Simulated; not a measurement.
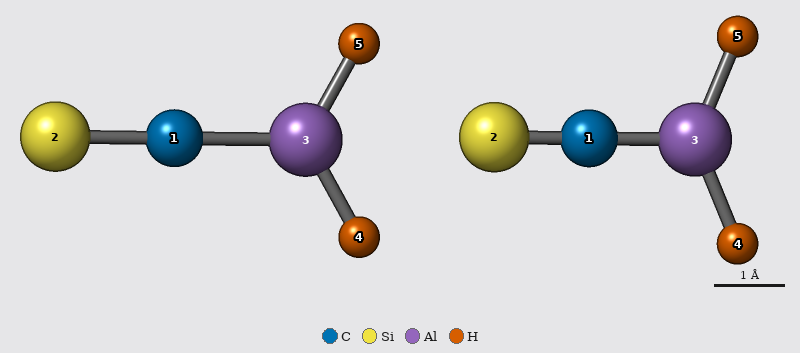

Two geometries of CH₂AlSi (multiplicity 2), drawn at one scale. One is the start of a relaxation, the other its converged end. The picture is a ball-and-stick view, seen face on.

Computed with an electronic-structure code, UKS PBE-D4/def2-SVP. Set-up: force threshold 0.03 eV/Å; at most 250 steps.

### Which of the two is the end point?

The left one is the relaxed one. After 5 geometry steps the energy has fallen by 5.447 eV. The largest force component goes from 19 to 0.0034 eV/Å. The largest move after the best rigid fit is that of Si2, 0.57 Å. Largest moves by element: Si 0.57 Å, H 0.33 Å, C 0.21 Å, Al 0.15 Å. Near-neighbour distances that change, for instance: C1–Al3 1.540 → 1.909 Å, C1–Si2 1.380 → 1.731 Å, Al3–H4 1.623 → 1.602 Å. Bond angles that change, for instance: H4–Al3–H5 135.1° → 121.9°, C1–Al3–H4 112.4° → 119.1°.

Cost: a run of the calculation behind this (5 atoms in its input) took 15 s of wall time on 2 threads of Arm Neoverse V1. The host was shared, so the time is rough. The program was a development build.
